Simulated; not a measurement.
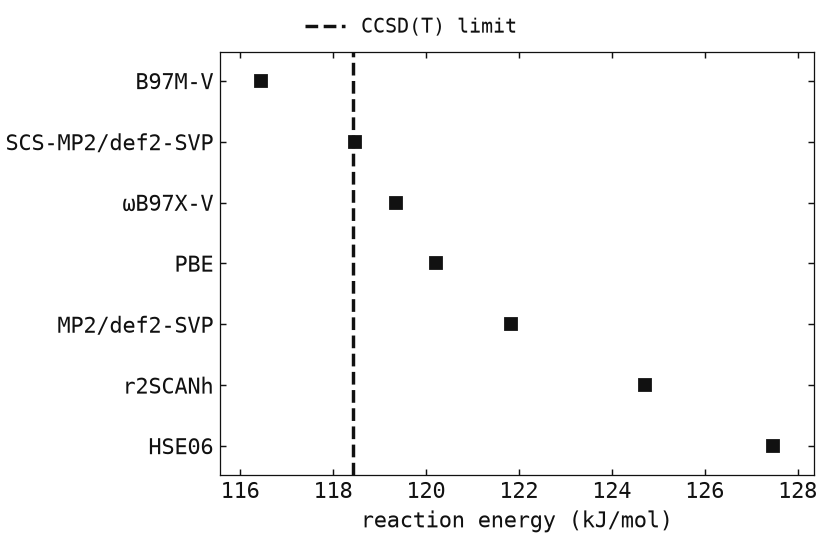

Electronic reaction energy of SiH₄TeO (O[SiH2][TeH]) + CH₂ClF (FCCl) → CH₂ClFTe (FC(Cl)[TeH]) + SiH₄O (O[SiH3]) (SMILES in brackets) at several levels (functionals in def2-TZVPP unless a basis is named), isolated molecules at PBE0-D4 triple-zeta geometries, minima by their frequencies, no zero-point or thermal terms. The line is frozen-core CCSD(T) at the basis limit (MP2 extrapolated from triple and quadruple zeta, plus CCSD(T) less MP2 in a smaller set). No dispersion term is added to PBE, r2SCANh and HSE06. The distance of SCS-MP2/def2-SVP and MP2/def2-SVP to the limit includes basis error. Core potentials past Kr.

> Which level comes closest to the line (CCSD(T) limit), and which misses most?

Closest SCS-MP2/def2-SVP (118.5 kJ/mol), against 118.4 kJ/mol; farthest HSE06 (127.5 kJ/mol).

> Give the values.

```tsv
level	kJ/mol	less CCSD(T) limit
B97M-V	116.4	−2.0
SCS-MP2/def2-SVP	118.5	0.0
ωB97X-V	119.3	0.9
PBE	120.2	1.8
MP2/def2-SVP	121.8	3.4
r2SCANh	124.7	6.3
HSE06	127.5	9.0
CCSD(T) limit	118.4	0.0
```

Caveats: outer-core shells are correlated without core-valence functions, which makes the correlated values less sure; spin-orbit coupling is left out, and with Te it can shift these values.
